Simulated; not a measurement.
# How the atoms of NaLuS₂ vibrate

NaLuS₂ in the tetragonal space group P4̄m2, with a = 4.140 Å and c = 6.531 Å. Drawn are three of the zone-centre modes. The arrows give direction and relative size of each atom's displacement. Modes computed with PBEsol by linear response, at the computed lattice constants.

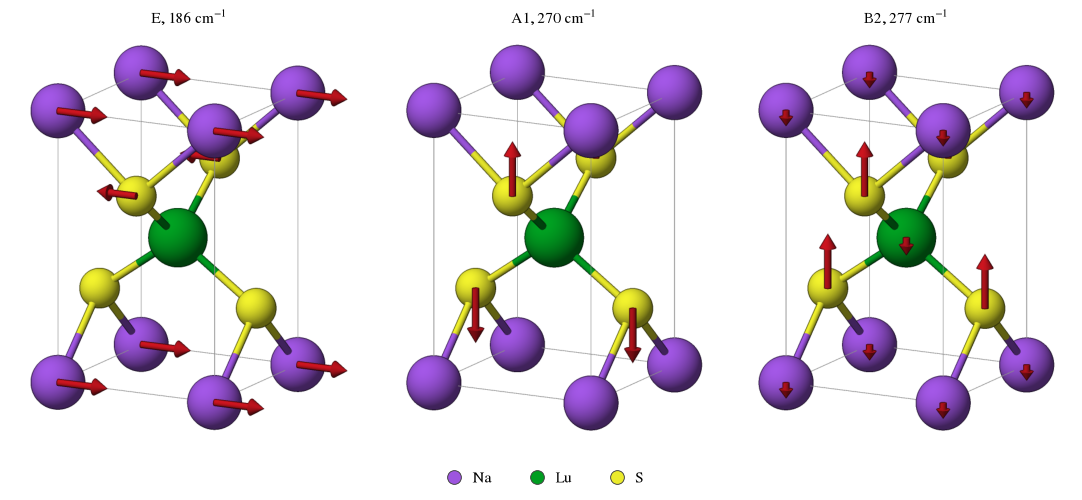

- The E mode at 186 cm⁻¹ is twofold, so the motion can also point elsewhere; in it only Na and S atoms move. It absorbs infrared light.
- The A1 mode at 270 cm⁻¹: only S atoms move. It absorbs no infrared light.
- The B2 mode at 277 cm⁻¹: S has 76 % of the kinetic energy. It absorbs infrared light.
- The electric field that a polar vibration sets up near the zone centre splits off a longitudinal mode at a higher frequency, which isn't drawn here.

This is a hypothetical crystal: its structure was drawn up for calculations, not measured.

Run time: 2.7 min on 2 threads of Arm Neoverse V2, shared host (DFPT phonons, PBEsol, NaLuS2, 4 atoms, k-mesh 6×6×4, cutoff 420 eV).
